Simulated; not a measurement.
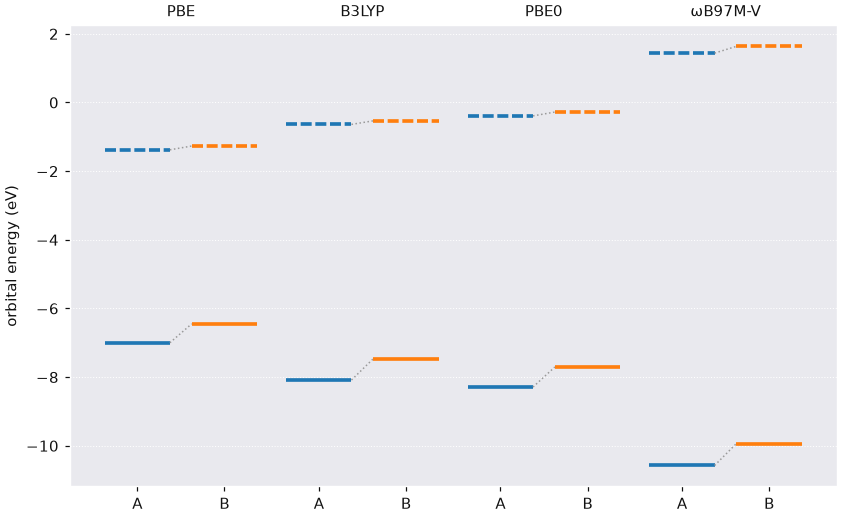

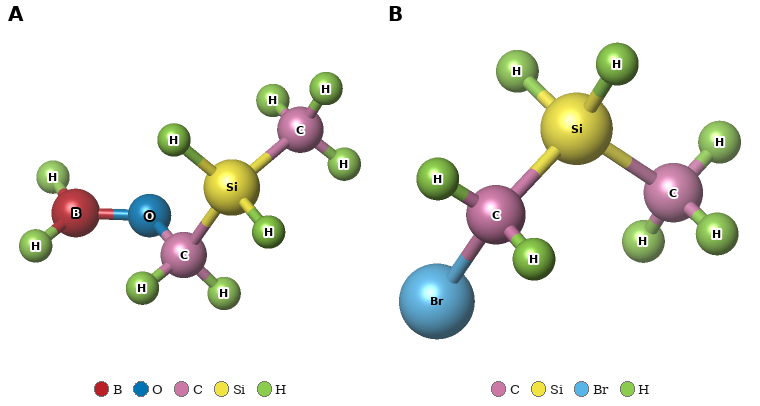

One change: A, C₂H₉BOSi (SMILES BOC[SiH2]C), becomes B, C₂H₇BrSi (SMILES C[SiH2]CBr). BH₂O (bound through O) on C is replaced by Br. HOMO (solid) and LUMO (dashed) computed in def2-TZVPP at PBE0-D4/def2-TZVP geometries, both minima by their frequencies, gas phase. Empty levels above zero depend strongly on the basis.

What does the change do to HOMO and LUMO?

PBE: the HOMO rises by 0.55 eV, the LUMO rises by 0.11 eV, and the separation goes from 5.62 to 5.18 eV. B3LYP: the HOMO rises by 0.62 eV, the LUMO rises by 0.10 eV, and the separation goes from 7.45 to 6.93 eV. PBE0: the HOMO rises by 0.58 eV, the LUMO rises by 0.11 eV, and the separation goes from 7.90 to 7.43 eV. ωB97M-V: the HOMO rises by 0.64 eV, the LUMO rises by 0.20 eV, and the separation goes from 12.01 to 11.57 eV.

Do the functionals agree on the effect?

They agree on the direction for both levels; the HOMO shift lies between 0.55 and 0.64 eV and the LUMO shift between 0.10 and 0.20 eV, while the separations themselves differ by up to 6.4 eV between functionals.

Note: one conformer of each flexible molecule.
